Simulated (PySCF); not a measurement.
C5H8Cl2Si (SMILES C=C=C([SiH2]C)C(Cl)Cl)

```xyz
16

C    -0.7241    2.3539    0.4171
C    -0.7583    1.0901    0.1484
C    -0.7166   -0.1851   -0.0999
Si    0.9301   -1.0876   -0.4030
C     2.3059   -0.0831    0.4246
C    -1.9410   -1.0100   -0.2580
Cl   -3.4361   -0.1215    0.1210
Cl   -2.0425   -1.6195   -1.9400
H    -0.7086    2.7192    1.4309
H    -0.7328    3.0963   -0.3642
H     1.1559   -1.1979   -1.8464
H     0.8059   -2.4223    0.1980
H     2.1597   -0.0113    1.4981
H     3.2732   -0.5437    0.2525
H     2.3460    0.9281    0.0306
H    -1.9241   -1.8967    0.3787
```

Geometry: GFN2-xTB.

The calculation used PBE0/pcSseg-1, SCF density, gas phase, non-relativistic in PySCF 2.14.0.

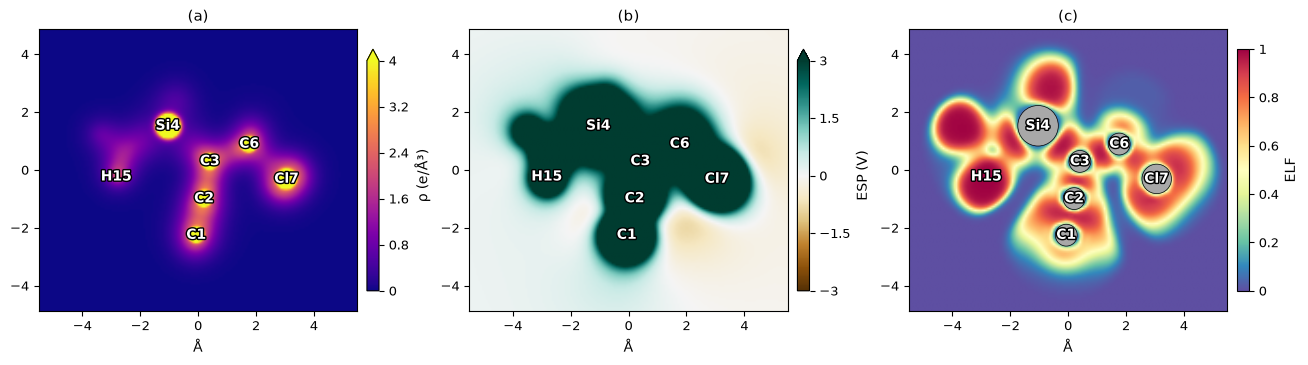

Figure 1. (a) electron density; (b) molecular electrostatic potential; (c) electron localisation function on the plane of atoms C2, C3 and C6. Grey discs cover the atomic cores in the ELF map.

Read the bonding off the picture.

Answer. Atoms in the plane: C, Si, Cl and H.
C–C (1.29 Å): the density is about 2.4 e/Å³ at the midpoint; the ELF peaks at about 0.90 between the atoms; a multiple bond.
C–Cl (1.78 Å): the density is about 1.3 e/Å³ at the midpoint; the ELF peaks at about 0.90 between the atoms; localised, covalent bonding.
C–Si (1.90 Å): ρ at the midpoint is about 0.88 e/Å³; the ELF peaks at about 0.95 between the atoms; a shared electron pair.
C–C (1.48 Å): the density is about 1.8 e/Å³ at the midpoint; the ELF peaks at about 0.95 between the atoms, as expected for localised, covalent bonding.
The ELF also peaks beside Cl7, away from the bonds: lone-pair regions.
In this plane, outside the dense part of the molecule, the potential is most negative (−0.8 V) near Cl7.

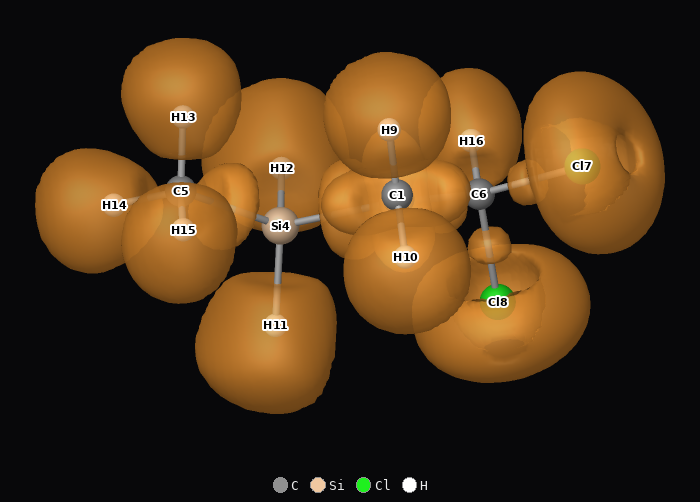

Figure 2. Isosurface of the electron localisation function at 0.8 (orange), seen from one side. Only the valence region is drawn (cores and ρ < 0.01 e/Å³ removed).

What do the ELF domains correspond to?

Answer. At this value the surface marks out three regions between bonded C–C atoms (shared pairs), two regions between bonded C–Cl atoms (shared pairs), two regions between bonded C–Si atoms (shared pairs), eight regions around hydrogen nuclei and two rings or bowls of non-bonding electrons around Cl.

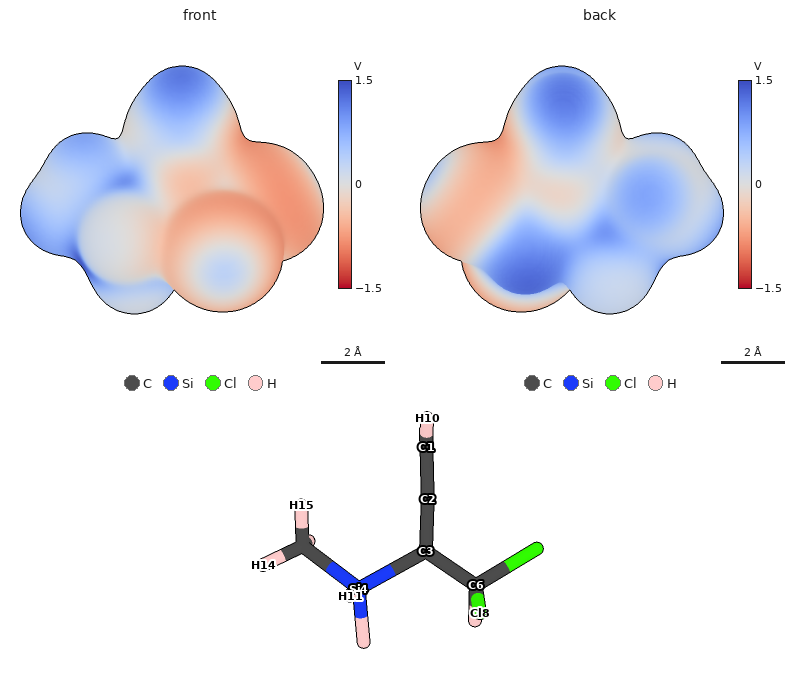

Figure 3. The electrostatic potential painted on the density surface at 0.002 e/bohr³, seen from the front and from behind; the colour scale runs from red (negative) to blue (positive). The bare structure is drawn below in the same view.

Where is the surface potential most negative and most positive?

Answer. The most negative region (about −0.8 V) lies over C1, C2, Cl7 and Cl8, the most positive (about +1.3 V) over Si4 and H16. Cl7 shows a σ-hole: about +0.3 V at the tip opposite its bond, against about −0.6 V on its flanks. Cl8 shows a σ-hole: about +0.3 V at the tip opposite its bond, against about −0.5 V on its flanks.

The PBE0/pcSseg-1 NMR shielding run behind this (16 atoms in its input) took 31 s (wall time) on one thread of AMD EPYC 9R45, with a peak memory of 0.92 GiB. The host was shared with other jobs, which can slow a run.
